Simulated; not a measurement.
# NaS5: from a guess to a relaxed structure, part 2 of 2

Where does this trial cell of NaS5 go when cell and atoms are let free?

DFT PBE, scalar-relativistic, plane waves, PAW.

## (4) Final relaxation

The end of the coarse run is made exact in the group found at a tolerance of 0.06 Å and reduced to its primitive cell.

input.yaml

```yaml
crystal:
  lattice:
    - [5.9935803133, 0.0, 0.0]
    - [-2.9967901566, 5.1905928109, 0.0]
    - [0.0, 0.0, 3.8233806275]
  atoms:
    - { symbol: Na, position: [0.0, 0.0, 0.0] }
    - { symbol: S, position: [0.3333333333, 0.6666666667, 0.0] }
    - { symbol: S, position: [0.6666666667, 0.3333333333, 0.0] }
    - { symbol: S, position: [0.5, 0.0, 0.5] }
    - { symbol: S, position: [0.5, 0.5, 0.5] }
    - { symbol: S, position: [0.0, 0.5, 0.5] }
basis:
  ecutwfc: 420
kpoints:
  mp_grid: { grid: [6, 6, 10] }
hamiltonian:
  xc: pbe
scf:
  occupations: { method: gaussian, width: 0.1 }
output:
  forces: true
  stress: true
  eigenvalues: true
  write_density: true
  write_potential: true
  elf: true
  volumetric_format: npy
relax:
  adjacent_minimum: "off"
  f_tol: 0.01
  max_steps: 80
  cell: { stress_tol: 0.05 }
```

Run with:

```
$ dft run input.yaml --threads 1 --pin off --max-ram 2048MiB --backend cpu --events-out ev --progress --plain --runs-dir out
```

The log of the run:

```text
Warning: RAYON_NUM_THREADS=1 ignored (pool sized by the plan → 1); use --threads N
Engine: dft, aarch64-unknown-linux-gnu
Pseudopotentials: kind: paw
Pseudopotential: Na, paw, valence charge 9, recommended cutoff 420 eV (normal), Na.paw
Pseudopotential: S, paw, valence charge 6, recommended cutoff 420 eV (normal), S.paw
Functional definition: PBE
  parameter kappa = 0.804
  parameter beta = 0.06672455060314922
  exchange = pbe_x(kappa = kappa, mu = beta*pi^2/3)
  correlation = pbe_c(beta = beta)
Crystal: 6 atoms, lattice volume = 118.946 Å³
Basis set: ecut = 420 eV, 2335 PW (Γ), exchange–correlation on 90×90×54 points (8 copies of the dense FFT grid, shifted against one another)
Bands: 26, of which v1, the nominal top of the filled ones, is band 20 counted from 1 (19 counted from 0)
Symmetry: 24 space group operations
Space group: P6/mmm (ITA 191), of the structure as read, at distance tolerance 4.9e-5 Å
k-points: 42 of 360
Non-local potential: Na, projectors of the file, l = 0: 3, l = 1: 2, l = 2: 1
Non-local potential: S, projectors of the file, l = 0: 2, l = 1: 2, l = 2: 2
PAW form: soft (Blöchl's): semilocal exchange-correlation on the pseudo side does not see the compensation charge
PAW one-centre angular grid: Na, 110 points (default); XC on 64 Gauss nodes
PAW one-centre angular grid: S, 110 points (default); XC on 64 Gauss nodes
Initial density: superposition of atomic densities (neutral atoms: chi_scale 0, normalization atom), corrected by the library's trained network
Initial wavefunctions: pseudopotential atomic-orbital guess
Functional: x = pbe(κ = 0.804, μ = 0.2195149727645171), c = pbe(β = 0.06672455060314922)
SCF iter   1: F=—  HF=-5994.303487 eV  |F-HF|=—  |Δ(HF+E_count)|=         —  Δρ=3.95e-3  dr2=1.46e-2  ethr=1.77e-3  ⟨swp⟩=7.7  Hψ=5340  notcnv=0
preconditioner: auto → LDOS  [metal: Δε(μ)=0.065 eV  Ē_g=8.852 eV  σ=0.100 eV  W_gap=0.35  n_scr=26 (ndim 8)  ℏωp=19.0 eV  f_vac=0.022  D(μ)=2.70/eV (n_scr^D=8)  β→1.0]
SCF iter   2: F=—  HF=-5994.304234 eV  |F-HF|=—  |Δ(HF+E_count)|=   7.47e-4  Δρ=1.34e-3  dr2=1.67e-3  ethr=3.73e-5  ⟨swp⟩=2.1  Hψ=2139  notcnv=0  defer=24
SCF iter   3: F=—  HF=-5994.303759 eV  |F-HF|=—  |Δ(HF+E_count)|=   4.75e-4  Δρ=1.99e-4  dr2=3.93e-5  ethr=4.28e-6  ⟨swp⟩=2.1  Hψ=1674  notcnv=0  defer=24
SCF iter   4: F=—  HF=-5994.303719 eV  |F-HF|=—  |Δ(HF+E_count)|=   4.06e-5  Δρ=3.69e-5  dr2=9.86e-7  ethr=1.01e-7  ⟨swp⟩=2.0  Hψ=1819  notcnv=0  defer=24
iter 5 did not close the SCF: its close was put off for the readings that it lacked (scf_convergence_deferred on its scf_iter line)
SCF iter   5: F=-5994.303719 eV  HF=-5994.303719 eV  |F-HF|=6.37e-8  |Δ(HF+E_count)|=   6.40e-7  Δρ=1.29e-5  dr2=9.35e-8  ethr=2.53e-9  ⟨swp⟩=2.0  Hψ=1823  notcnv=0  defer=24
SCF iter   6: F=-5994.303719 eV  HF=-5994.303719 eV  |F-HF|=1.26e-9  |Δ(HF+E_count)|=   1.19e-8  Δρ=1.42e-6  dr2=1.70e-9  ethr=2.40e-10  ⟨swp⟩=9.8  Hψ=7188  notcnv=0
SCF 1 converged in 6 iterations: F = -5994.303719 eV  dr2 = 1.70e-9
relax step   1: F+E_penalty+E_count = -5994.30371925 eV  Δ(F+E_penalty+E_count) = +0.000e0 eV  max|allowed force component| = 1.388e-17 eV/Å  Δτ_max = 0.0000 Å  P = +0.542 GPa  Ω = 118.946 Å³  (6 SCF iters, dr2 threshold 1.00e-7 eV, accepted)
Crystal: 6 atoms, lattice volume = 122.910 Å³
Basis set: ecut = 420 eV, 2365 PW (Γ), exchange–correlation on 90×90×54 points (8 copies of the dense FFT grid, shifted against one another)
Initial density: handed on by an earlier stage of this run
Initial wavefunctions: those handed on with the density
iter 1 solved again at ethr=5.31e-4 eV; its pass at ethr=3.10e-3 eV (dr2=2.07e-1 eV) is discarded
SCF iter   1: F=—  HF=-5994.625331 eV  |F-HF|=—  |Δ(HF+E_count)|=         —  Δρ=9.76e-3  dr2=2.07e-1  ethr=5.31e-4  ⟨swp⟩=1.0  Hψ=6396  notcnv=0
preconditioner: auto → LDOS  [metal: Δε(μ)=0.014 eV  Ē_g=8.865 eV  σ=0.100 eV  W_gap=0.08  n_scr=26 (ndim 8)  ℏωp=18.6 eV  f_vac=0.022  D(μ)=3.50/eV (n_scr^D=26)  β→1.0]
SCF iter   2: F=—  HF=-5994.581469 eV  |F-HF|=—  |Δ(HF+E_count)|=   4.39e-2  Δρ=2.42e-3  dr2=1.06e-2  ethr=5.31e-4  ⟨swp⟩=2.5  Hψ=1673  notcnv=0
SCF iter   3: F=—  HF=-5994.579655 eV  |F-HF|=—  |Δ(HF+E_count)|=   1.81e-3  Δρ=1.02e-3  dr2=1.04e-3  ethr=2.71e-5  ⟨swp⟩=2.3  Hψ=1897  notcnv=0
SCF iter   4: F=—  HF=-5994.579254 eV  |F-HF|=—  |Δ(HF+E_count)|=   4.01e-4  Δρ=2.21e-4  dr2=3.07e-5  ethr=2.66e-6  ⟨swp⟩=2.5  Hψ=1852  notcnv=0
SCF iter   5: F=—  HF=-5994.579171 eV  |F-HF|=—  |Δ(HF+E_count)|=   8.29e-5  Δρ=3.39e-5  dr2=7.95e-7  ethr=7.88e-8  ⟨swp⟩=2.0  Hψ=1310  notcnv=0
SCF iter   6: F=-5994.579171 eV  HF=-5994.579171 eV  |F-HF|=3.55e-8  |Δ(HF+E_count)|=   7.66e-8  Δρ=5.27e-6  dr2=2.09e-8  ethr=1.54e-9  ⟨swp⟩=9.5  Hψ=7548  notcnv=0
SCF 2 converged in 6 iterations: F = -5994.579171 eV  dr2 = 2.09e-8
relax step   2: F+E_penalty+E_count = -5994.57917125 eV  Δ(F+E_penalty+E_count) = -2.755e-1 eV  max|allowed force component| = 4.240e-18 eV/Å  Δτ_max = 0.0000 Å  P = -0.203 GPa  Ω = 122.910 Å³  energy of the carried Pulay correction = -1.018e-4 eV  (6 SCF iters, dr2 threshold 6.00e-7 eV, accepted)
Crystal: 6 atoms, lattice volume = 121.234 Å³
Basis set: ecut = 420 eV, 2387 PW (Γ), exchange–correlation on 90×90×54 points (8 copies of the dense FFT grid, shifted against one another)
iter 1 solved again at ethr=1.12e-4 eV; its pass at ethr=3.10e-3 eV (dr2=4.39e-2 eV) is discarded
SCF iter   1: F=—  HF=-5994.762430 eV  |F-HF|=—  |Δ(HF+E_count)|=         —  Δρ=5.50e-3  dr2=4.42e-2  ethr=1.12e-4  ⟨swp⟩=1.0  Hψ=5844  notcnv=0
preconditioner: auto → LDOS  [metal: Δε(μ)=0.018 eV  Ē_g=9.033 eV  σ=0.100 eV  W_gap=0.10  n_scr=26 (ndim 8)  ℏωp=18.8 eV  f_vac=0.019  D(μ)=2.65/eV (n_scr^D=14)  β→1.0]
SCF iter   2: F=—  HF=-5994.753123 eV  |F-HF|=—  |Δ(HF+E_count)|=   9.31e-3  Δρ=1.00e-3  dr2=2.07e-3  ethr=1.12e-4  ⟨swp⟩=2.8  Hψ=1776  notcnv=0
SCF iter   3: F=—  HF=-5994.752776 eV  |F-HF|=—  |Δ(HF+E_count)|=   3.47e-4  Δρ=4.71e-4  dr2=2.32e-4  ethr=5.31e-6  ⟨swp⟩=2.0  Hψ=1751  notcnv=0
SCF iter   4: F=—  HF=-5994.752665 eV  |F-HF|=—  |Δ(HF+E_count)|=   1.11e-4  Δρ=6.28e-5  dr2=4.49e-6  ethr=5.94e-7  ⟨swp⟩=2.1  Hψ=1847  notcnv=0
SCF iter   5: F=-5994.752664 eV  HF=-5994.752664 eV  |F-HF|=1.30e-7  |Δ(HF+E_count)|=   1.04e-6  Δρ=1.60e-5  dr2=1.55e-7  ethr=1.54e-9  ⟨swp⟩=10.0  Hψ=9208  notcnv=0
SCF 3 converged in 5 iterations: F = -5994.752664 eV  dr2 = 1.55e-7
relax step   3: F+E_penalty+E_count = -5994.75266370 eV  Δ(F+E_penalty+E_count) = -1.735e-1 eV  max|allowed force component| = 4.433e-18 eV/Å  Δτ_max = 0.0000 Å  P = +0.961 GPa  Ω = 121.234 Å³  energy of the carried Pulay correction = -9.760e-6 eV  (5 SCF iters, dr2 threshold 6.00e-7 eV, accepted)
[... 10 lines left out ...]
relax step   4: F+E_penalty+E_count = -5994.76292905 eV  Δ(F+E_penalty+E_count) = -1.027e-2 eV  max|allowed force component| = 6.322e-17 eV/Å  Δτ_max = 0.0000 Å  P = -0.414 GPa  Ω = 125.901 Å³  energy of the carried Pulay correction = -1.398e-4 eV  (5 SCF iters, dr2 threshold 6.00e-7 eV, accepted)
[... 9 lines left out ...]
relax step   5: F+E_penalty+E_count = -5994.79186964 eV  Δ(F+E_penalty+E_count) = -2.894e-2 eV  max|allowed force component| = 1.388e-17 eV/Å  Δτ_max = 0.0000 Å  P = -0.031 GPa  Ω = 124.084 Å³  energy of the carried Pulay correction = -9.143e-5 eV  (4 SCF iters, dr2 threshold 6.00e-7 eV, accepted)
[... 9 lines left out ...]
relax step   6: F+E_penalty+E_count = -5994.79201048 eV  Δ(F+E_penalty+E_count) = -1.408e-4 eV  max|allowed force component| = 2.544e-17 eV/Å  Δτ_max = 0.0000 Å  P = +0.004 GPa  Ω = 123.960 Å³  energy of the carried Pulay correction = -8.815e-5 eV  (4 SCF iters, dr2 threshold 2.11e-8 eV, accepted)
[... 11 lines left out ...]
relax step   7: F+E_penalty+E_count = -5994.79394006 eV  Δ(F+E_penalty+E_count) = -1.930e-3 eV  max|allowed force component| = 2.506e-17 eV/Å  Δτ_max = 0.0000 Å  P = +0.040 GPa  Ω = 123.960 Å³  stress off target by 5.25e-2 GPa  SCF on the basis re-selected at this cell (its energy is not comparable with the rows above)  (6 SCF iters)
[... 9 lines left out ...]
relax step   8: F+E_penalty+E_count = -5994.79395591 eV  Δ(F+E_penalty+E_count) = -1.585e-5 eV  max|allowed force component| = 1.079e-17 eV/Å  Δτ_max = 0.0000 Å  P = +0.004 GPa  Ω = 124.059 Å³  energy of the carried Pulay correction = -3.734e-6 eV  (4 SCF iters, dr2 threshold 6.88e-9 eV, accepted)
iter 1 solved again at ethr=2.55e-7 eV; its pass at ethr=3.10e-3 eV (dr2=9.94e-5 eV) is discarded
SCF iter   1: F=—  HF=-5994.793744 eV  |F-HF|=—  |Δ(HF+E_count)|=         —  Δρ=2.55e-6  dr2=4.06e-9  ethr=2.55e-7  ⟨swp⟩=3.0  Hψ=7937  notcnv=0
eigensolver tolerance schedule: the retry pair's looser diagonalisation over-reported the residual by 24488.93 of it (diagonalisation noise at an unbounded share of the residual, at the tolerance the schedule requests for it); recorded, not acted on — ethr = c·dr2/N_el stays at c = 1.0e-1
SCF iter   2: F=—  HF=-5994.793959 eV  |F-HF|=—  |Δ(HF+E_count)|=   2.15e-4  Δρ=2.83e-6  dr2=6.20e-9  ethr=1.04e-11  ⟨swp⟩=3.2  Hψ=2640  notcnv=0
SCF iter   3: F=—  HF=-5994.793959 eV  |F-HF|=—  |Δ(HF+E_count)|=   1.30e-9  Δρ=1.18e-6  dr2=9.57e-10  ethr=1.04e-11  ⟨swp⟩=2.2  Hψ=1733  notcnv=0
SCF iter   4: F=-5994.793959 eV  HF=-5994.793959 eV  |F-HF|=1.27e-11  |Δ(HF+E_count)|=  1.27e-10  Δρ=1.17e-7  dr2=1.89e-11  ethr=1.00e-12  ⟨swp⟩=4.0  Hψ=5191  notcnv=0
SCF 9 converged in 4 iterations: F = -5994.793959 eV  dr2 = 1.89e-11
relax step   9: F+E_penalty+E_count = -5994.79395882 eV  Δ(F+E_penalty+E_count) = -2.914e-6 eV  max|allowed force component| = 1.542e-17 eV/Å  Δτ_max = 0.0000 Å  P = +0.004 GPa  Ω = 124.059 Å³  stress off target by 4.71e-3 GPa  SCF on the basis re-selected at this cell (its energy is not comparable with the rows above)  (4 SCF iters)
basis re-selected at this cell: Δ(F+E_penalty+E_count) = -2.914e-6 eV, ΔP = -0.000 GPa vs the last step (what re-selecting the basis moved, of the pressure what is left beyond the Pulay correction that the steps carried, after the strain that the cell walked since its last selection, with what the two solves' SCF thresholds leave and, on support functions, any second-order correction that the steps lacked; it is no measure of the basis error at this ecutwfc). This SCF's stress stands 4.71e-3 GPa from its target on what of the cell is left free (relax.cell.stress_tol is 5.00e-2 GPa) and its largest allowed force component is 1.54e-17 eV/Å (relax.f_tol is 1.00e-2 eV/Å): within both
SCF converged after 4 iterations
Free energy (F): -5994.793959 eV
Harris-Foulkes:  -5994.793959 eV  (|F-HF|=1.27e-11)
Internal energy: -5994.780754 eV  (E = F + TS)
E sigma→0 (E₀):  -5994.787356 eV
Entropy (-TS):   -0.013205 eV (-2.201 meV/atom)
Fermi energy:    6.094895 eV
--- Per-component energies (eV) ---
  E_band       = -225.481964
  E_kinetic    = 644.567263
  E_local      = -1871.760181  (includes V_loc(G=0)·N_el)
  E_nonlocal   = 261.423148
  E_hartree    = 643.667162
  E_xc         = -520.768079
  E_vxc        = -482.536115  (∫ρ·V_xc dr)
  E_paw        = -3263.846023  (= ΣΔE_a)
  E_vpaw       = -64.510412  (= ΣTr[D̂ρ^β])
  E_aug_tail   = -0.000016  (compensation charges beyond the density's cutoff)
  E_ewald      = -1888.064026
  E_smearing   = -0.013205  (= −TS)
  E_closure    = -0.000000  (closes the sum)
  Σ components = -5994.793959   (vs F -5994.793959, Δ=0.00e0)
--- Forces (eV/Å), atoms counted from 1 ---
  atom   1  Na     0.00000000    -0.00000000     0.00000000
  atom   2  S     -0.00000000     0.00000000     0.00000000
  atom   3  S      0.00000000     0.00000000     0.00000000
  atom   4  S      0.00000000     0.00000000     0.00000000
  atom   5  S      0.00000000     0.00000000     0.00000000
  atom   6  S      0.00000000     0.00000000     0.00000000
  max |Σ_I F_I| component: 4.63e-18 eV/Å
--- Stress (GPa, compression-positive) ---
        0.004709       0.000000       0.000000
        0.000000       0.004709       0.000000
        0.000000       0.000000       0.002517
  P = ⅓ Tr σ = 0.0040 GPa (0.040 kbar)
--- Band table (eV; the first three rows and the last of 42) ---
  k-point 0: bands = ["-47.4673", "-19.3904", "-19.3525", "-19.3525", "-10.4430", "-8.2212", "-6.9480", "-6.9480", "-2.8769", "0.1015", "0.1015", "1.3306", "3.5515", "3.9046", "3.9046", "4.5393", "4.5393", "4.6101", "4.7391", "4.7391", "5.2431", "6.4782", "8.8897", "8.8897", "9.4298", "9.9408"]
  k-point 1: bands = ["-47.4670", "-19.3947", "-19.3521", "-19.3521", "-10.3328", "-8.1369", "-6.8707", "-6.8707", "-3.2963", "0.2119", "0.2119", "1.5557", "2.1786", "3.2006", "3.2006", "3.9637", "3.9637", "5.2857", "5.9407", "5.9407", "6.0639", "6.6811", "8.2974", "8.2974", "9.0553", "10.3592"]
  k-point 2: bands = ["-47.4665", "-19.4060", "-19.3509", "-19.3509", "-10.0039", "-7.8969", "-6.6523", "-6.6523", "-4.2904", "0.5413", "0.5413", "0.5606", "1.7950", "1.7950", "2.0841", "4.1103", "4.1103", "5.4010", "6.9938", "6.9938", "7.0787", "7.0787", "7.2016", "7.8902", "8.1305", "11.5254"]
  k-point 41: bands = ["-47.4650", "-19.4353", "-19.3479", "-19.3479", "-7.5120", "-7.5120", "-6.9823", "-6.9823", "-5.9254", "-0.7103", "0.1118", "0.1118", "0.7696", "0.7696", "3.2473", "3.3029", "4.1274", "4.4392", "4.4392", "7.0731", "7.0731", "7.3110", "8.6656", "8.6656", "10.5677", "10.8727"]
--- Relaxed structure (7 steps of the walk, 7 accepted, 2 SCFs on fresh bases) ---
  F+E_penalty+E_count = -5994.79395882 eV   max|allowed force component| = 1.542e-17 eV/Å   (the final SCF, on the basis selected at the relaxed cell)
  cell:  # Å, volume = 124.0586 Å³
    - [6.507727135945005, -3.134415710937378e-11, 0.0]
    - [-3.2538635679453582, 5.635857020641392, 0.0]
    - [0.0, 0.0, 3.38249923053965]
  atoms:
    - { symbol: Na, position: [1.8059899050384243e-34, 9.966932858637559e-35, 0.0] }
    - { symbol: S, position: [0.33333333333333337, 0.6666666666666669, 0.0] }
    - { symbol: S, position: [0.6666666666666669, 0.33333333333333337, 0.0] }
    - { symbol: S, position: [0.5, -4.0389678347315804e-28, 0.5] }
    - { symbol: S, position: [0.5, 0.5000000000000001, 0.5] }
    - { symbol: S, position: [-2.7755575615628914e-17, 0.5, 0.5] }
```

Wall time 71 s (1 thread of Arm Neoverse V1, shared host); peak memory 0.42 GiB.

Relaxation path:

```
step  energy from step 1 (eV/cell)  largest force component (eV/Å)  pressure (GPa)  volume (Å³)
   1                        0.0000                          0.0000            0.54       118.95
   2                       -0.2755                          0.0000           -0.20       122.91
   3                       -0.4489                          0.0000            0.96       121.23
   4                       -0.4592                          0.0000           -0.41       125.90
   5                       -0.4882                          0.0000           -0.03       124.08
   6                       -0.4883                          0.0000            0.00       123.96
   7                       -0.4902                          0.0000            0.04       123.96
   8                       -0.4902                          0.0000            0.00       124.06
   9                       -0.4902                          0.0000            0.00       124.06
```

Step 1 is the start. Steps 7, 9 each repeat the geometry before them on a plane-wave basis chosen anew, so the energy can jump there without any move.

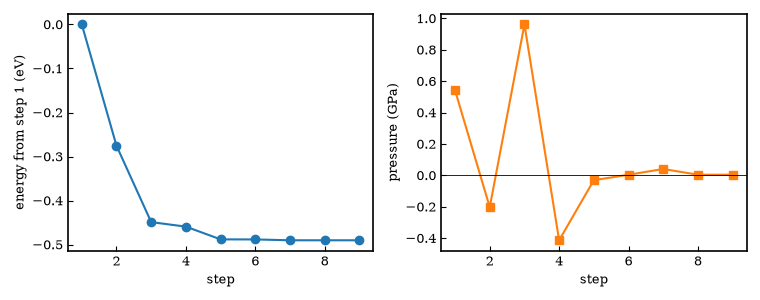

Energy and pressure along the relaxation.

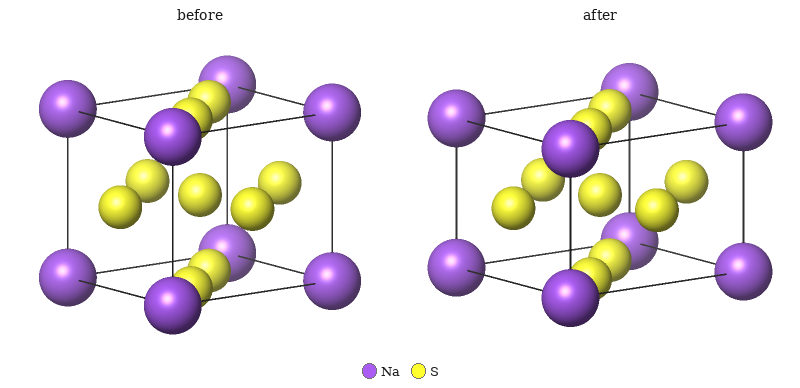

Before and after, at one scale.

|  | before | after | change |
| --- | --- | --- | --- |
| a (Å) | 5.994 | 6.508 | +8.6 % |
| b (Å) | 5.994 | 6.508 | +8.6 % |
| c (Å) | 3.823 | 3.382 | -11.5 % |
| volume (Å³/atom) | 19.82 | 20.68 | +4.3 % |
| shortest distance (Å) | 2.578 | 2.528 | -2.0 % |
| space group (0.01 Å) | P6/mmm | P6/mmm | same |

The run keeps the 24 symmetry operations of the start, so it could not have lowered the symmetry.

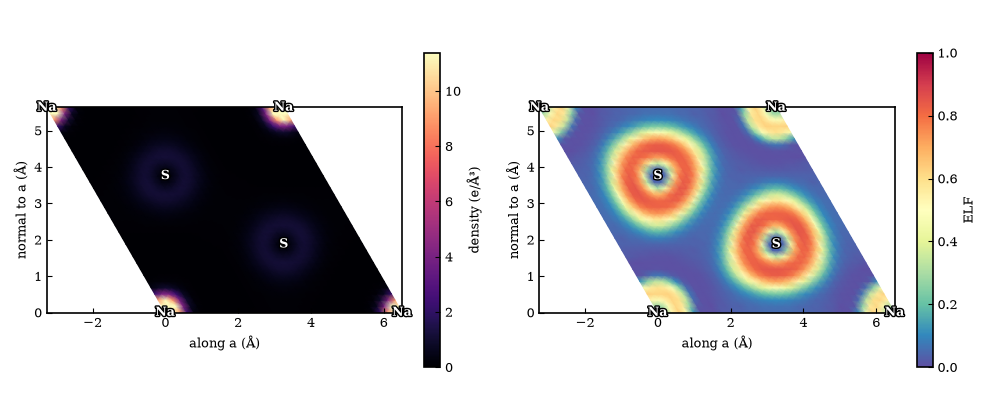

Density (left) and ELF (right) in a lattice plane of the grid's cell (edges 6.51 and 6.51 Å, at 0.000 of the third edge), which holds Na and S. Only atoms in the plane are labelled; the density scale stops at 11.38 e/Å³. Both are smooth fields of the valence electrons: close to the nuclei they are not physical.

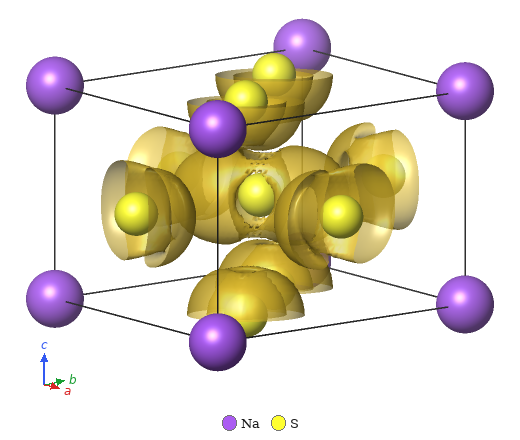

Surface of ELF = 0.80, drawn in one cell.

The highest ELF values outside the cores: 0.95 beside S, off the lines to its neighbours, 0.9 Å from S; 0.86 in the shell around S, 0.8 Å from S.

## (5) Variant: mp_grid.shift [0.5, 0.5, 0.5], mixing.algorithm anderson, mixing.beta 0.2, mixing.ndim 16

input.yaml

```yaml
crystal:
  lattice:
    - [6.5077271359, 0.0, 0.0]
    - [-3.2538635679, 5.6358570206, 0.0]
    - [0.0, 0.0, 3.3824992305]
  atoms:
    - { symbol: Na, position: [0.0, 0.0, 0.0] }
    - { symbol: S, position: [0.3333333333, 0.6666666667, 0.0] }
    - { symbol: S, position: [0.6666666667, 0.3333333333, 0.0] }
    - { symbol: S, position: [0.5, 0.0, 0.5] }
    - { symbol: S, position: [0.5, 0.5, 0.5] }
    - { symbol: S, position: [0.0, 0.5, 0.5] }
basis:
  ecutwfc: 420
kpoints:
  mp_grid: { grid: [6, 6, 10], shift: [0.5, 0.5, 0.5] }
hamiltonian:
  xc: pbe
scf:
  occupations: { method: gaussian, width: 0.1 }
  mixing: { algorithm: anderson, beta: 0.2, ndim: 16 }
output:
  forces: true
  eigenvalues: true
  stress: true
```

Run with:

```
$ dft run input.yaml --threads 1 --pin off --max-ram 2048MiB --backend cpu --events-out ev --progress --plain --runs-dir out
```

The log of the run, cut to the lines that bear on the results:

```text
Warning: crystal.symmetry: narrowed to the stabiliser of the k-point mesh — unitary ops 24 → 8; excluded 16 operations that carry a point of the 6×6×10 mesh (shift [0.5, 0.5, 0.5]) off the mesh (the run samples exactly the mesh kpoints.mp_grid names, as under crystal.symmetry.detect: [...]
Warning: RAYON_NUM_THREADS=1 ignored (pool sized by the plan → 1); use --threads N
[...]
[... 4 set-up lines as earlier in the session ...]
[...]
Crystal: 6 atoms, lattice volume = 124.059 Å³
Basis set: ecut = 420 eV, 2447 PW (Γ), exchange–correlation on 90×90×48 points (8 copies of the dense FFT grid, shifted against one another)
Bands: 26, of which v1, the nominal top of the filled ones, is band 20 counted from 1 (19 counted from 0)
Symmetry: 8 space group operations
k-points: 60 of 360
[...]
SCF converged after 8 iterations
Stability not checked: this state was not tested for a lower state beside it, because the mixer in use, unlike msr1, does not test its closes by its own steps (another_mixer; see scf.mixing.algorithm and scf.lower_state_search)
Free energy (F): -5994.809989 eV
[...]
E sigma→0 (E₀):  -5994.806004 eV
Entropy (-TS):   -0.007970 eV (-1.328 meV/atom)
Fermi energy:    6.036649 eV
[...]
--- Forces (eV/Å), atoms counted from 1 ---
  atom   1  Na     0.00000000     0.00000000     0.00000000
  atom   2  S      0.02254508    -0.01301641     0.00000000
  atom   3  S     -0.02254508     0.01301641    -0.00000000
  atom   4  S     -0.00000000    -0.00000000     0.00000000
  atom   5  S      0.00000000    -0.00000000     0.00000000
  atom   6  S      0.00000000     0.00000000     0.00000000
[...]
--- Stress (GPa, compression-positive) ---
       -0.228545       0.004832       0.000000
        0.004832      -0.222966      -0.000000
        0.000000      -0.000000       1.327834
  P = ⅓ Tr σ = 0.2921 GPa (2.921 kbar)
--- Band table (eV; the first three rows and the last of 60) ---
[... band rows left out ...]
[...]
```

It took 12 s on 1 thread of Arm Neoverse V1, shared host; peak memory 0.43 GiB.

| run | ending | energy change | pressure (GPa) | gap (eV) | force (eV/Å) | cycles | time |
| --- | --- | --- | --- | --- | --- | --- | --- |
| step 4 | converged | 0 | 0.0 | 0.00 | 0.00 | - | 71 s |
| variant | converged | -2.7 meV/atom | 0.3 | 0.00 | 0.03 | 8 | 12 s |

Changing the k-point mesh and mixing moves the energy by -2.7 meV/atom, and the largest force goes from 0.00 to 0.03 eV/Å. The energy is not variational in the mesh, so the sign tells nothing. Of the settings changed, the mesh is the one that moves energies this far.

## (6) Outcome

The summary covers parts 1 to 2. Changes of volume or cell count from the first structure of part 1.

```
                              quantity                                                                       value
symmetry at the end (tolerance 0.05 Å)                                                space group P6/mmm (No. 191)
                     conventional cell  a = 6.508 Å, b = 6.508 Å, c = 3.382 Å, α = 90.00°, β = 90.00°, γ = 120.00°
                                volume                                                               20.68 Å³/atom
              energy over the elements                                                               +0.32 eV/atom
                       gap on the mesh                                                                none (metal)
```

In words: The space group P6/mmm (No. 191) is kept, and the volume per atom shrinks by 16.7 % from the first guess. The formation energy is positive, so the separate elements lie lower. No finished test with a distortion of lower symmetry is shown, so the end may be a saddle point. Spin polarisation is off in the runs that give these values; a magnetic solution could lie lower.
